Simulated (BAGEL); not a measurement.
# C2HCl2F (SMILES F/C(Cl)=C\Cl): RI-MP2/6-31G(d) (density fitting with qzvpp-jkfit, spherical functions)

What is the energy change on altering one bond length of C2HCl2F at RI-MP2/6-31G* (density fitting with qzvpp-jkfit, spherical functions)? 

The results are computed with BAGEL 1.2.2.

3 further runs of the same task are left out: 1 that didn't finish, 2 set aside as unsound or not needed.

## 1. The system as given

C2HCl2F: 6 atoms, total charge 0, spin state singlet. As SMILES, `F/C(Cl)=C\Cl`. Geometry: relaxed at GFN2-xTB.

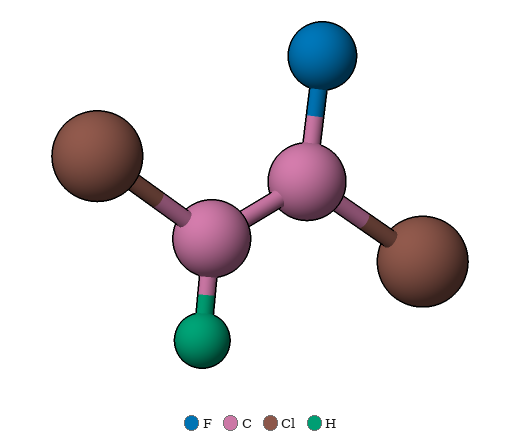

The structure, seen from a chosen angle (fluorine blue, carbon pink, chlorine brown, hydrogen teal).

## 2. A single-point energy at RI-MP2/6-31G(d) (density fitting with qzvpp-jkfit, spherical functions)

The input, calc.json:

```json
{ "bagel" : [

{
  "title" : "molecule",
  "basis" : "6-31gs.json",
  "df_basis" : "qzvpp-jkfit",
  "angstrom" : "true",
  "geometry" : [
    { "atom" : "F", "xyz" : [       0.348850,      -1.453280,      -0.886360 ] },
    { "atom" : "C", "xyz" : [       0.270440,      -0.562230,       0.101120 ] },
    { "atom" : "Cl", "xyz" : [       0.956130,      -1.120330,       1.567750 ] },
    { "atom" : "C", "xyz" : [      -0.283340,       0.635940,      -0.041140 ] },
    { "atom" : "Cl", "xyz" : [      -0.962500,       1.168130,      -1.520210 ] },
    { "atom" : "H", "xyz" : [      -0.329590,       1.331780,       0.778840 ] }
  ]
},

{ "title" : "hf" },

{ "title" : "mp2", "ncore" : 13 }

]}
```

The basis set 6-31G* is read from a file made from the Basis Set Exchange's data (not shown).

The run is started by

```console
$ BAGEL_NUM_THREADS=1 BAGEL calc.json > calc.out
```

The log of the run:

```text
* using 1 threads per process

  ===============================================================
  ===============================================================

  *** Geometry ***

  { "atom" : "F", "xyz" : [      0.659231,     -2.746301,     -1.674978 ] },
  { "atom" : "C", "xyz" : [      0.511058,     -1.062461,      0.191089 ] },
  { "atom" : "Cl", "xyz" : [      1.806824,     -2.117117,      2.962618 ] },
  { "atom" : "C", "xyz" : [     -0.535435,      1.201752,     -0.077743 ] },
  { "atom" : "Cl", "xyz" : [     -1.818861,      2.207446,     -2.872781 ] },
  { "atom" : "H", "xyz" : [     -0.622835,      2.516699,      1.471794 ] },

  Number of auxiliary basis functions:      501

  Since a DF basis is specified, we compute 2- and 3-index integrals:
    o Being stored without compression. Storage requirement is 0.026 GB

  Number of basis functions:       80
  Number of electrons      :       56

    * METHOD: MOLECULE                             0.22

  *** RHF ***

  === Nuclear Repulsion ===
   258.4809881437

      * DIIS with orbital gradients will be used.

  === RHF iteration (6-31gs.json) ===
      0      -1094.54552808          0.01508490           0.08
      1      -1094.62661434          0.00970657           0.07
      2      -1094.66400398          0.00147287           0.07
      3      -1094.66588415          0.00025461           0.07
      4      -1094.66596762          0.00008804           0.07
      5      -1094.66597926          0.00003054           0.07
      6      -1094.66598025          0.00000857           0.07
      7      -1094.66598034          0.00000329           0.07
      8      -1094.66598036          0.00000107           0.07
      9      -1094.66598036          0.00000055           0.07
     10      -1094.66598036          0.00000011           0.07
     11      -1094.66598036          0.00000004           0.07
     12      -1094.66598036          0.00000001           0.07
     13      -1094.66598036          0.00000000           0.07
    * SCF iteration converged.

    * Permanent dipole moment:
           (   -0.030782,    -0.317004,    -0.543459) a.u.

    * METHOD: HF                                   1.17

  *** RHF ***

  === Nuclear Repulsion ===
   258.4809881437

      * DIIS with orbital gradients will be used.

  === RHF iteration (6-31gs.json) ===
      0      -1094.66598036          0.00000000           0.07
    * SCF iteration converged.

    * Permanent dipole moment:
           (   -0.030782,    -0.317004,    -0.543459) a.u.

  === DF-MP2 calculation ===

    * freezing 13 orbitals
    * 3-index integral transformation done
    * assembly done

      MP2 correlation energy:   -0.6774736900      0.04

      MP2 total energy:       -1095.3434540469

    * METHOD: MP2                                  0.19

  ===============================================================
```

Run time: 1.8 s. Hardware: 1 thread of Arm Neoverse V2, shared host; peak memory 0.12 GiB.

## 3. The distorted shape at the same level

The input, calc.json:

```json
{ "bagel": [

{
  "title": "molecule",
  "basis": "6-31gs.json",
  "df_basis": "qzvpp-jkfit",
  "angstrom": "true",
  "geometry": [
    { "atom": "F", "xyz": [    0.625740,   -2.052365,   -0.815230 ] },
    { "atom": "C", "xyz": [    0.547330,   -1.161315,    0.172250 ] },
    { "atom": "Cl", "xyz": [    1.233020,   -1.719415,    1.638880 ] },
    { "atom": "C", "xyz": [   -0.283340,    0.635940,   -0.041140 ] },
    { "atom": "Cl", "xyz": [   -0.962500,    1.168130,   -1.520210 ] },
    { "atom": "H", "xyz": [   -0.329590,    1.331780,    0.778840 ] }
  ]
},
{
  "title": "hf"
},
{
  "title": "mp2",
  "ncore": 13
}

]}
```

The basis set 6-31G* is read from a file made from the Basis Set Exchange's data (not shown).

The run is started by

```console
$ BAGEL_NUM_THREADS=1 BAGEL calc.json > calc.out
```

The log of the run:

```text
* using 1 threads per process

  ===============================================================
  ===============================================================

  *** Geometry ***

  { "atom" : "F", "xyz" : [      1.182477,     -3.878408,     -1.540561 ] },
  { "atom" : "C", "xyz" : [      1.034304,     -2.194567,      0.325505 ] },
  { "atom" : "Cl", "xyz" : [      2.330070,     -3.249223,      3.097034 ] },
  { "atom" : "C", "xyz" : [     -0.535435,      1.201752,     -0.077743 ] },
  { "atom" : "Cl", "xyz" : [     -1.818861,      2.207446,     -2.872781 ] },
  { "atom" : "H", "xyz" : [     -0.622835,      2.516699,      1.471794 ] },

  Number of auxiliary basis functions:      501

  Since a DF basis is specified, we compute 2- and 3-index integrals:
    o Being stored without compression. Storage requirement is 0.026 GB

  Number of basis functions:       80
  Number of electrons      :       56

    * METHOD: MOLECULE                             0.21

  *** RHF ***

  === Nuclear Repulsion ===
   234.2275433738

      * DIIS with orbital gradients will be used.

  === RHF iteration (6-31gs.json) ===
      0      -1094.28988674          0.01712200           0.08
      1      -1094.34304694          0.01492460           0.07
      2      -1094.43734376          0.00297877           0.07
      3      -1094.44206226          0.00151948           0.07
      4      -1094.44376344          0.00021444           0.07
      5      -1094.44384057          0.00007205           0.07
      6      -1094.44384963          0.00003372           0.07
      7      -1094.44385144          0.00002171           0.07
      8      -1094.44385257          0.00001714           0.07
      9      -1094.44385363          0.00000769           0.07
     10      -1094.44385388          0.00000831           0.07
     11      -1094.44385410          0.00000131           0.07
     12      -1094.44385410          0.00000050           0.07
     13      -1094.44385410          0.00000019           0.07
     14      -1094.44385410          0.00000008           0.07
     15      -1094.44385410          0.00000003           0.07
     16      -1094.44385410          0.00000002           0.07
     17      -1094.44385410          0.00000001           0.07
    * SCF iteration converged.

    * Permanent dipole moment:
           (   -0.255508,     0.136266,    -0.647579) a.u.

    * METHOD: HF                                   1.46

  *** RHF ***

  === Nuclear Repulsion ===
   234.2275433738

      * DIIS with orbital gradients will be used.

  === RHF iteration (6-31gs.json) ===
      0      -1094.44385410          0.00000001           0.07
    * SCF iteration converged.

    * Permanent dipole moment:
           (   -0.255509,     0.136267,    -0.647578) a.u.

  === DF-MP2 calculation ===

    * freezing 13 orbitals
    * 3-index integral transformation done
    * assembly done

      MP2 correlation energy:   -0.7301945474      0.04

      MP2 total energy:       -1095.1740486511

    * METHOD: MP2                                  0.19

  ===============================================================
```

Run time: 2 s. Hardware: 1 thread of Arm Neoverse V2, shared host; peak memory 0.12 GiB.

## 4. Results

At RI-MP2/6-31G* (density fitting with qzvpp-jkfit, spherical functions), 13 core orbitals frozen:

| quantity | value |
| --- | --- |
| first shape: total energy | -1095.34345 Eh |
| first shape: correlation energy (13 core orbitals frozen) | -677.5 mEh |
| distorted shape: total energy | -1095.17405 Eh |
| distorted shape: correlation energy (13 core orbitals frozen) | -730.2 mEh |
| energy change with the C2–C4 bond stretched from 1.328 to 1.991 Å | 4.610 eV |

With the C2–C4 bond stretched from 1.328 to 1.991 Å the energy rises by 4.61 eV (106 kcal/mol). The first shape isn't relaxed at this level, so the change isn't measured from a minimum. A restricted reference can't describe the breaking bond well at this length.
